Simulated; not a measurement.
# W4Se7S: gaps at several levels of theory

Aim: the gap, band edges and levels at named points of W4Se7S.

Computed with an electronic-structure code (DFT PBE+D3(BJ), scalar-relativistic, plane waves, PAW, unless a step's input says otherwise).

That is the level of the relaxation; later steps name their own.

### 1 The structure to begin with

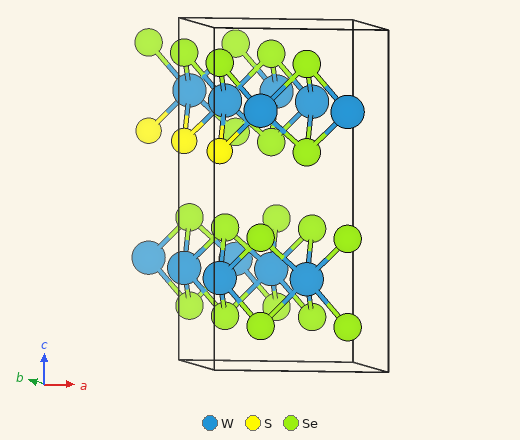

The starting structure, seen slightly off an axis (tungsten blue, sulfur yellow, selenium green). 1×3×1 cells are drawn.

Coordinates:

```
CELL_PARAMETERS angstrom
6.55173 0.00000 0.00000
-1.63793 2.83698 0.00000
0.00000 0.00000 12.91428
ATOMIC_POSITIONS crystal
W 0.16667 0.66667 0.25000
W 0.66667 0.66667 0.25000
W 0.33333 0.33333 0.75000
W 0.83333 0.33333 0.75000
S 0.16667 0.66667 0.62100
Se 0.66667 0.66667 0.62100
Se 0.33333 0.33333 0.12100
Se 0.83333 0.33333 0.12100
Se 0.16667 0.66667 0.87900
Se 0.66667 0.66667 0.87900
Se 0.33333 0.33333 0.37900
Se 0.83333 0.33333 0.37900
```

### 2 Probe: one point at the start

File input.yaml:

```yaml
crystal:
  lattice:
    - [6.55173082, 0.0, 0.0]
    - [-1.6379327, 2.83698266, 0.0]
    - [0.0, 0.0, 12.91427792]
  atoms:
    - { symbol: W, position: [0.16666667, 0.66666667, 0.25] }
    - { symbol: W, position: [0.66666667, 0.66666667, 0.25] }
    - { symbol: W, position: [0.33333333, 0.33333333, 0.75] }
    - { symbol: W, position: [0.83333333, 0.33333333, 0.75] }
    - { symbol: S, position: [0.16666667, 0.66666667, 0.621] }
    - { symbol: Se, position: [0.66666667, 0.66666667, 0.621] }
    - { symbol: Se, position: [0.33333333, 0.33333333, 0.121] }
    - { symbol: Se, position: [0.83333333, 0.33333333, 0.121] }
    - { symbol: Se, position: [0.16666667, 0.66666667, 0.879] }
    - { symbol: Se, position: [0.66666667, 0.66666667, 0.879] }
    - { symbol: Se, position: [0.33333333, 0.33333333, 0.379] }
    - { symbol: Se, position: [0.83333333, 0.33333333, 0.379] }
basis:
  ecutwfc: 420
kpoints:
  mp_grid: { grid: [6, 6, 2] }
hamiltonian:
  xc: pbe
  dispersion: d3bj
scf:
  occupations: { method: gaussian, width: 0.1 }
output:
  forces: true
  stress: true
  eigenvalues: true
```

Started as:

```bash
dft run input.yaml --threads 4 --pin off --max-ram 10240MiB --backend cpu --events-out ev --progress --plain --runs-dir out
```

Log (excerpt; [...] marks lines left out):

```text
Warning: RAYON_NUM_THREADS=4 ignored (pool sized by the plan → 4); use --threads N
[...]
Pseudopotentials: kind: paw
Pseudopotential: W, paw, valence charge 14, recommended cutoff 420 eV (normal), W.paw
Pseudopotential: S, paw, valence charge 6, recommended cutoff 420 eV (normal), S.paw
Pseudopotential: Se, paw, valence charge 16, recommended cutoff 420 eV (normal), Se.paw
Functional definition: PBE
[...]
Crystal: 12 atoms, lattice volume = 240.040 Å³
Basis set: ecut = 420 eV, 4703 PW (Γ), exchange–correlation on 90×48×180 points (8 copies of the dense FFT grid, shifted against one another)
Bands: 105, of which v1, the nominal top of the filled ones, is band 87 counted from 1 (86 counted from 0)
Symmetry: 2 space group operations
[...]
E sigma→0 (E₀):  -80737.114839 eV
Fermi energy:    13.227328 eV
[...]
--- Forces (eV/Å), atoms counted from 1 ---
  atom   1  W      0.00829075     0.00478667    -0.00549055
  atom   2  W     -0.00394163    -0.00227570    -0.00798313
  atom   3  W     -0.68424019    -0.39504626    -1.48775238
  atom   4  W      0.67989537     0.39253777    -0.83421475
  atom   5  S      0.00555210     0.00320550     1.90442980
  atom   6  Se    -0.00325287    -0.00187805    -0.33377815
  atom   7  Se    -0.00055831    -0.00032234    -0.38668075
  atom   8  Se    -0.00179411    -0.00103583    -0.38566897
[...]
--- Stress (GPa, compression-positive) ---
       -0.754969      -0.051413       0.000704
       -0.051413      -0.695602       0.000406
        0.000704       0.000406      -0.216185
  P = ⅓ Tr σ = -0.5556 GPa (-5.556 kbar)
--- Band table (eV; the first three rows and the last of 32) ---
[...]
```

Run time: 19 s. Hardware: 4 threads of Intel Xeon Platinum 8259CL at 2.50GHz (Skylake/Cascade Lake), shared host; peak memory 1.2 GiB.

Read-out: pressure -0.6 GPa, largest force 1.90 eV/Å, gap on this mesh 0.95 eV. With stress or forces this large, a rough relaxation on a coarse mesh goes ahead of the careful one.

### 3 Rough relaxation on the coarse mesh

input.yaml, as its differences from that of step 2:

```diff
@@ -21,3 +21,3 @@
 kpoints:
-  mp_grid: { grid: [6, 6, 2] }
+  mp_grid: { grid: [8, 8, 2] }
 hamiltonian:
@@ -31 +31,6 @@
   eigenvalues: true
+relax:
+  adjacent_minimum: "off"
+  f_tol: 0.05
+  max_steps: 80
+  cell: { stress_tol: 0.5 }
```

Started as:

```bash
dft run input.yaml --threads 4 --pin off --max-ram 10240MiB --backend cpu --events-out ev --progress --plain --runs-dir out
```

Log:

```text
Warning: RAYON_NUM_THREADS=4 ignored (pool sized by the plan → 4); use --threads N
Engine: dft, x86_64-unknown-linux-gnu
[... 5 set-up lines as earlier in the session ...]
  parameter kappa = 0.804
  parameter beta = 0.06672455060314922
  exchange = pbe_x(kappa = kappa, mu = beta*pi^2/3)
  correlation = pbe_c(beta = beta)
Crystal: 12 atoms, lattice volume = 240.040 Å³
Basis set: ecut = 420 eV, 4703 PW (Γ), exchange–correlation on 90×48×180 points (8 copies of the dense FFT grid, shifted against one another)
Bands: 105, of which v1, the nominal top of the filled ones, is band 87 counted from 1 (86 counted from 0)
[... 1 set-up line as earlier in the session ...]
Space group: Pm (ITA 6), of the structure as read, at distance tolerance 6.2e-5 Å
k-points: 50 of 128 (time reversal used)
Non-local potential: W, projectors of the file, l = 0: 3, l = 1: 2, l = 2: 2, l = 3: 1
Non-local potential: S, projectors of the file, l = 0: 2, l = 1: 2, l = 2: 2
Non-local potential: Se, projectors of the file, l = 0: 2, l = 1: 2, l = 2: 3, l = 3: 1
PAW form: soft (Blöchl's): semilocal exchange-correlation on the pseudo side does not see the compensation charge
PAW one-centre angular grid: W, 590 points (default); XC on 64 Gauss nodes
PAW one-centre angular grid: S, 110 points (default); XC on 64 Gauss nodes
PAW one-centre angular grid: Se, 590 points (default); XC on 64 Gauss nodes
Initial density: superposition of atomic densities (neutral atoms: chi_scale 0, normalization atom), corrected by the library's trained network
Initial wavefunctions: pseudopotential atomic-orbital guess
Functional: x = pbe(κ = 0.804, μ = 0.2195149727645171), c = pbe(β = 0.06672455060314922)
SCF iter   1: F=—  HF=-80737.093678 eV  |F-HF|=—  |Δ(HF+E_count)|=         —  Δρ=4.49e-3  dr2=3.75e-2  ethr=1.77e-3  ⟨swp⟩=5.6  Hψ=18232  notcnv=0  defer=1
preconditioner: auto → Resta (q_TF=auto, 2.586 Å⁻¹)  ε∞=6.5  [insulator: Δε(μ)=0.956 eV  Ē_g=8.710 eV  σ=0.100 eV  W_gap=1.00  n_scr=72 (ndim 8)  ℏωp=20.3 eV  f_vac=0.042  D(μ)=0.00/eV (n_scr^D=0)  ε∞_Penn≈6.5]
SCF iter   2: F=—  HF=-80737.108339 eV  |F-HF|=—  |Δ(HF+E_count)|=   1.47e-2  Δρ=2.59e-3  dr2=5.06e-3  ethr=2.16e-5  ⟨swp⟩=2.1  Hψ=7151  notcnv=0  defer=1
SCF iter   3: F=—  HF=-80737.114702 eV  |F-HF|=—  |Δ(HF+E_count)|=   6.36e-3  Δρ=1.23e-3  dr2=1.51e-3  ethr=2.91e-6  ⟨swp⟩=2.0  Hψ=6132  notcnv=0  defer=1
SCF iter   4: F=—  HF=-80737.116684 eV  |F-HF|=—  |Δ(HF+E_count)|=   1.98e-3  Δρ=3.82e-4  dr2=1.01e-3  ethr=8.67e-7  ⟨swp⟩=2.0  Hψ=6612  notcnv=0  defer=1
SCF iter   5: F=—  HF=-80737.116579 eV  |F-HF|=—  |Δ(HF+E_count)|=   1.05e-4  Δρ=7.47e-5  dr2=2.19e-5  ethr=5.83e-7  ⟨swp⟩=2.0  Hψ=5854  notcnv=0  defer=1
SCF iter   6: F=—  HF=-80737.116572 eV  |F-HF|=—  |Δ(HF+E_count)|=   6.87e-6  Δρ=3.15e-5  dr2=5.09e-6  ethr=1.26e-8  ⟨swp⟩=2.0  Hψ=6273  notcnv=0  defer=6
SCF iter   7: F=—  HF=-80737.116572 eV  |F-HF|=—  |Δ(HF+E_count)|=   4.59e-7  Δρ=1.13e-5  dr2=7.13e-7  ethr=2.93e-9  ⟨swp⟩=2.0  Hψ=6412  notcnv=0  defer=6
SCF iter   8: F=—  HF=-80737.116572 eV  |F-HF|=—  |Δ(HF+E_count)|=   7.10e-8  Δρ=6.04e-6  dr2=1.98e-7  ethr=4.10e-10  ⟨swp⟩=2.0  Hψ=6101  notcnv=0  defer=6
SCF iter   9: F=-80737.116572 eV  HF=-80737.116572 eV  |F-HF|=3.65e-9  |Δ(HF+E_count)|=   7.23e-9  Δρ=1.66e-6  dr2=7.50e-9  ethr=5.75e-11  ⟨swp⟩=9.1  Hψ=22513  notcnv=0
SCF 1 converged in 9 iterations: F = -80737.116572 eV  dr2 = 7.50e-9
relax step   1: F+E_penalty+E_count = -80737.11657249 eV  Δ(F+E_penalty+E_count) = +0.000e0 eV  max|allowed force component| = 1.905e0 eV/Å  Δτ_max = 0.0000 Å  P = -0.555 GPa  Ω = 240.040 Å³  (9 SCF iters, dr2 threshold 1.00e-7 eV, accepted)
[... 16 lines left out ...]
relax step   2: F+E_penalty+E_count = -80737.13394413 eV  Δ(F+E_penalty+E_count) = -1.737e-2 eV  max|allowed force component| = 1.032e0 eV/Å  Δτ_max = 0.1918 Å  P = +1.415 GPa  Ω = 224.768 Å³  energy of the carried Pulay correction = +2.854e-3 eV  (9 SCF iters, dr2 threshold 1.20e-6 eV, accepted)
[... 14 lines left out ...]
relax step   3: F+E_penalty+E_count = -80737.31806099 eV  Δ(F+E_penalty+E_count) = -1.841e-1 eV  max|allowed force component| = 1.020e-1 eV/Å  Δτ_max = 0.1406 Å  P = -0.529 GPa  Ω = 236.385 Å³  energy of the carried Pulay correction = +6.662e-4 eV  (9 SCF iters, dr2 threshold 1.20e-6 eV, accepted)
[... 12 lines left out ...]
relax step   4: F+E_penalty+E_count = -80737.32591950 eV  Δ(F+E_penalty+E_count) = -7.859e-3 eV  max|allowed force component| = 7.413e-2 eV/Å  Δτ_max = 0.0361 Å  P = -0.009 GPa  Ω = 234.754 Å³  energy of the carried Pulay correction = +9.668e-4 eV  (7 SCF iters, dr2 threshold 1.19e-6 eV, accepted)
[... 10 lines left out ...]
relax step   5: F+E_penalty+E_count = -80737.32673334 eV  Δ(F+E_penalty+E_count) = -8.138e-4 eV  max|allowed force component| = 7.389e-3 eV/Å  Δτ_max = 0.0098 Å  P = +0.001 GPa  Ω = 234.657 Å³  energy of the carried Pulay correction = +9.849e-4 eV  (6 SCF iters, dr2 threshold 3.43e-7 eV, accepted)
[... 8 lines left out ...]
relax step   6: F+E_penalty+E_count = -80737.32571659 eV  Δ(F+E_penalty+E_count) = +1.017e-3 eV  max|allowed force component| = 7.422e-3 eV/Å  Δτ_max = 0.0000 Å  P = +0.002 GPa  Ω = 234.657 Å³  stress off target by 1.28e-2 GPa  SCF on the basis re-selected at this cell (its energy is not comparable with the rows above)  (4 SCF iters)
basis re-selected at this cell: Δ(F+E_penalty+E_count) = +1.017e-3 eV, ΔP = +0.000 GPa vs the last step (what re-selecting the basis moved, of the pressure what is left beyond the Pulay correction that the steps carried, after the strain that the cell walked since its last selection, with what the two solves' SCF thresholds leave and, on support functions, any second-order correction that the steps lacked; it is no measure of the basis error at this ecutwfc). This SCF's stress stands 1.28e-2 GPa from its target on what of the cell is left free (relax.cell.stress_tol is 5.00e-1 GPa) and its largest allowed force component is 7.42e-3 eV/Å (relax.f_tol is 5.00e-2 eV/Å): within both
SCF converged after 4 iterations
Free energy (F): -80737.325717 eV
Harris-Foulkes:  -80737.325717 eV  (|F-HF|=1.63e-9)
Internal energy: -80737.325717 eV  (E = F + TS)
E sigma→0 (E₀):  -80737.325717 eV
Fermi energy:    13.632046 eV
--- Per-component energies (eV) ---
  E_band       = -2985.721685
  E_kinetic    = 2748.600054
  E_local      = -21046.871648  (includes V_loc(G=0)·N_el)
  E_nonlocal   = -4135.911174
  E_hartree    = 10080.735159
  E_xc         = -1900.021259
  E_vxc        = -1737.784379  (∫ρ·V_xc dr)
  E_paw        = -48230.919576  (= ΣΔE_a)
  E_vpaw       = 1024.780287  (= ΣTr[D̂ρ^β])
  E_aug_tail   = -0.004478  (compensation charges beyond the density's cutoff)
  E_ewald      = -18247.289242
  E_disp       = -5.643553  (pairwise vdW)
  E_smearing   = -0.000000  (= −TS)
  E_closure    = -0.000000  (closes the sum)
  Σ components = -80737.325717   (vs F -80737.325717, Δ=0.00e0)
--- Forces (eV/Å), atoms counted from 1 ---
  atom   1  W      0.00014452     0.00008344     0.00053552
  atom   2  W     -0.00000018    -0.00000010     0.00046761
  atom   3  W     -0.00526774    -0.00304133    -0.00002537
  atom   4  W      0.00147322     0.00085057     0.00742193
  atom   5  S      0.00020451     0.00011808    -0.00058775
  atom   6  Se     0.00206572     0.00119264    -0.00437172
  atom   7  Se    -0.00037445    -0.00021619     0.00053431
  atom   8  Se    -0.00038593    -0.00022282    -0.00069609
  atom   9  Se    -0.00191021    -0.00110286    -0.00671095
  atom  10  Se     0.00347721     0.00200757     0.00190523
  atom  11  Se     0.00012180     0.00007032     0.00094272
  atom  12  Se     0.00045057     0.00026013     0.00058620
  max |Σ_I F_I| component: 1.65e-6 eV/Å
--- Stress (GPa, compression-positive) ---
        0.008215       0.007206       0.002246
        0.007206      -0.000106       0.001297
        0.002246       0.001297      -0.003139
  P = ⅓ Tr σ = 0.0017 GPa (0.017 kbar)
--- Band table (eV; the first three rows and the last of 50) ---
  k-point 0: bands = ["-61.1941", "-61.1617", "-61.0141", "-61.0025", "-34.7807", "-34.7795", "-34.7773", "-34.7733", "-34.7534", "-34.7523", "-34.7492", "-34.7490", "-34.7389", "-34.7362", "-34.6934", "-34.6911", "-34.6714", "-34.6690", "-34.6584", "-34.6584", "-34.6577", "-34.6570", "-34.6527", "-34.6404", "-34.6379", "-34.6329", "-34.6322", "-34.6307", "-34.6302", "-34.6285", "-34.6261", "-34.6200", "-34.6171", "-34.6136", "-34.6133", "-34.6019", "-34.6007", "-34.6004", "-34.5879", "-25.5890", "-25.4708", "-25.4145", "-25.4128", "-25.4035", "-25.3321", "-25.3233", "-25.3187", "-25.2655", "-25.2198", "-25.1601", "-25.1590", "-2.2062", "-1.8873", "-1.0247", "-0.5033", "-0.0723", "0.1157", "0.1550", "0.3055", "5.8791", "6.1885", "6.5513", "7.1273", "7.4288", "7.6441", "8.1222", "8.9518", "9.3786", "9.4917", "9.9470", "10.2428", "10.3323", "10.4294", "10.6407", "10.6458", "10.7114", "11.4137", "11.4727", "11.6640", "11.7752", "11.7933", "11.8253", "11.8716", "11.9956", "12.1458", "12.2030", "13.2073", "15.3138", "15.4778", "15.4817", "15.6382", "15.6909", "15.8146", "15.8156", "15.9044", "15.9445", "15.9473", "16.1312", "16.1355", "16.1706", "16.9489", "17.1546", "17.3880", "17.6050", "17.7007"]
[... 3 lines left out ...]
--- Relaxed structure (5 steps of the walk, 5 accepted, 1 SCFs on fresh bases) ---
  F+E_penalty+E_count = -80737.32571659 eV   max|allowed force component| = 7.422e-3 eV/Å   (the final SCF, on the basis selected at the relaxed cell)
  cell:  # Å, volume = 234.6565 Å³
    - [6.523958521405646, -0.001284436251693837, 0.00043272531819397964]
    - [-1.6315458025837943, 2.8259202307018625, 0.0]
    - [0.0008529555283136252, 0.0004924541028764646, 12.729486122586056]
  atoms:
    - { symbol: W, position: [0.16682194265738318, 0.6668219426573834, 0.25060225733772107] }
    - { symbol: W, position: [0.6663130998302798, 0.6663130998302796, 0.25092878029580473] }
    - { symbol: W, position: [0.3301272963722344, 0.3301272963722345, 0.7468378472551394] }
    - { symbol: W, position: [0.8368201561737378, 0.3368201561737378, 0.7468497764019957] }
    - { symbol: S, position: [0.1669887041009985, 0.6669887041009986, 0.6269701948727371] }
    - { symbol: Se, position: [0.6665843198635595, 0.6665843198635594, 0.6143551288911845] }
    - { symbol: Se, position: [0.33353865136610955, 0.33353865136610966, 0.11793478046431406] }
    - { symbol: Se, position: [0.8329860404796969, 0.33298604047969693, 0.1180628780078343] }
    - { symbol: Se, position: [0.16733968496682466, 0.6673396849668248, 0.8814273835743823] }
    - { symbol: Se, position: [0.6661936018609268, 0.6661936018609269, 0.8787961257331554] }
    - { symbol: Se, position: [0.332349103870912, 0.3323491038709121, 0.38377660117305656] }
    - { symbol: Se, position: [0.8339373984573375, 0.33393739845733744, 0.38345824599267486] }
```

Wall time 3 min (4 threads of Intel Xeon Platinum 8259CL at 2.50GHz (Skylake/Cascade Lake), shared host); peak memory 1.4 GiB.

The steps of the relaxation:

| step | E - E(step 1) (eV/cell) | largest force component (eV/Å) | pressure (GPa) | volume (Å³) |
| --- | --- | --- | --- | --- |
| 1 | 0.0000 | 1.9052 | -0.56 | 240.04 |
| 2 | -0.0174 | 1.0325 | 1.41 | 224.77 |
| 3 | -0.2015 | 0.1020 | -0.53 | 236.38 |
| 4 | -0.2093 | 0.0741 | -0.01 | 234.75 |
| 5 | -0.2102 | 0.0074 | 0.00 | 234.66 |
| 6 | -0.2091 | 0.0074 | 0.00 | 234.66 |

Step 1 is the start. Step 6 repeats the geometry before it on a plane-wave basis chosen anew for that cell, so its energy need not be comparable with the rows above.

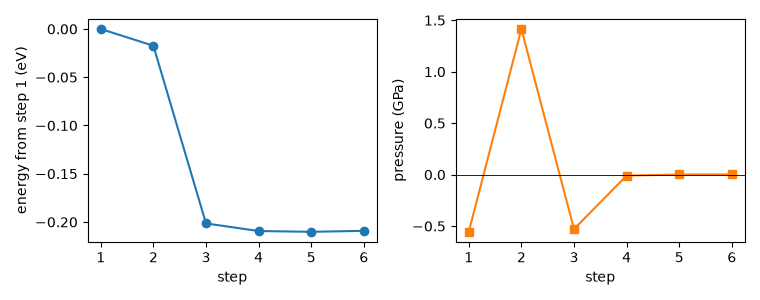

Energy and pressure along the relaxation.

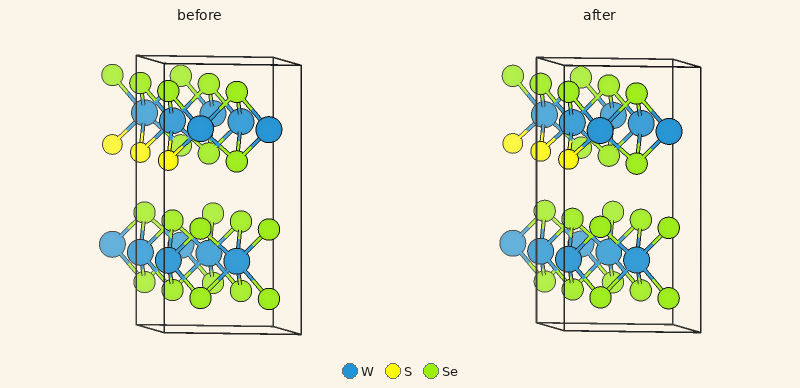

Before and after, at one scale.

|  | before | after | change |
| --- | --- | --- | --- |
| a (Å) | 6.552 | 6.524 | -0.4 % |
| b (Å) | 3.276 | 3.263 | -0.4 % |
| c (Å) | 12.914 | 12.729 | -1.4 % |
| γ (°) | 120.00 | 120.01 | 0.0 % |
| volume (Å³/atom) | 20.00 | 19.55 | -2.2 % |
| shortest distance (Å) | 2.520 | 2.410 | -4.4 % |
| space group (0.01 Å) | Pm | Pm | same |

The run keeps the 2 symmetry operations of the start, so it could not have lowered the symmetry.

(Continued in part 2 of 3.)
